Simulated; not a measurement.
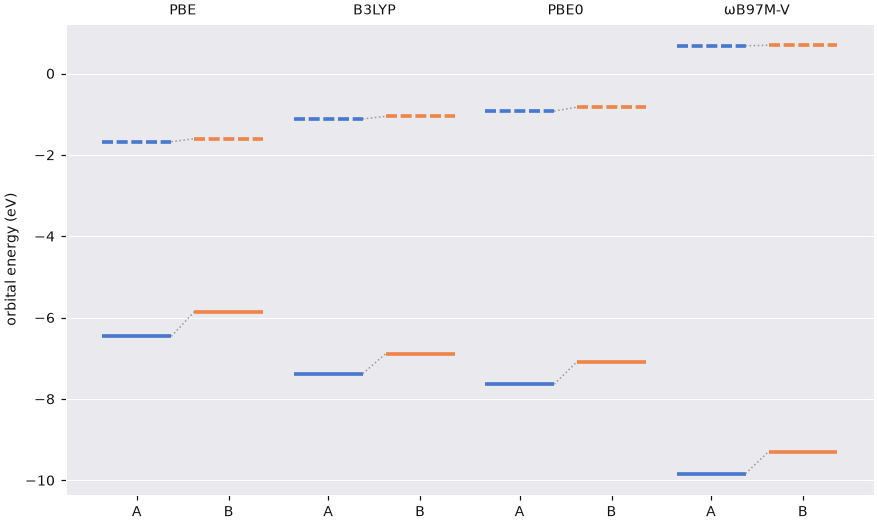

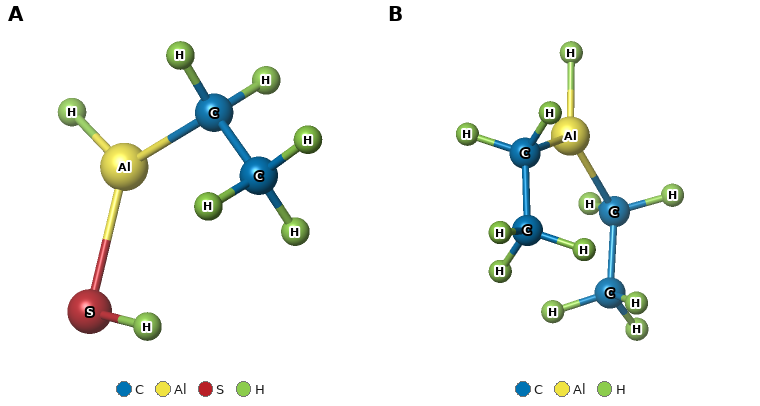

One change: A, C₂H₇AlS (SMILES C[CH2][AlH][SH]), becomes B, C₄H₁₁Al (SMILES C[CH2][AlH][CH2]C). SH on Al is replaced by C₂H₅. HOMO (solid) and LUMO (dashed) computed in def2-TZVPP at PBE0-D4/def2-TZVP geometries, both minima by their frequencies, gas phase. Empty levels above zero depend strongly on the basis.

**What does the change do to HOMO and LUMO?**

PBE: the HOMO rises by 0.61 eV, the LUMO rises by 0.07 eV, and the separation goes from 4.79 to 4.25 eV. B3LYP: the HOMO rises by 0.49 eV, the LUMO rises by 0.06 eV, and the separation goes from 6.26 to 5.84 eV. PBE0: the HOMO rises by 0.56 eV, the LUMO rises by 0.10 eV, and the separation goes from 6.72 to 6.26 eV. ωB97M-V: the HOMO rises by 0.54 eV, the LUMO hardly moves, and the separation goes from 10.52 to 9.99 eV.

**Do the functionals agree on the effect?**

They agree on the direction for both levels; the HOMO shift lies between 0.49 and 0.61 eV and the LUMO shift between 0.01 and 0.10 eV, while the separations themselves differ by up to 5.7 eV between functionals.

Known limits of this run: one conformer of each flexible molecule.
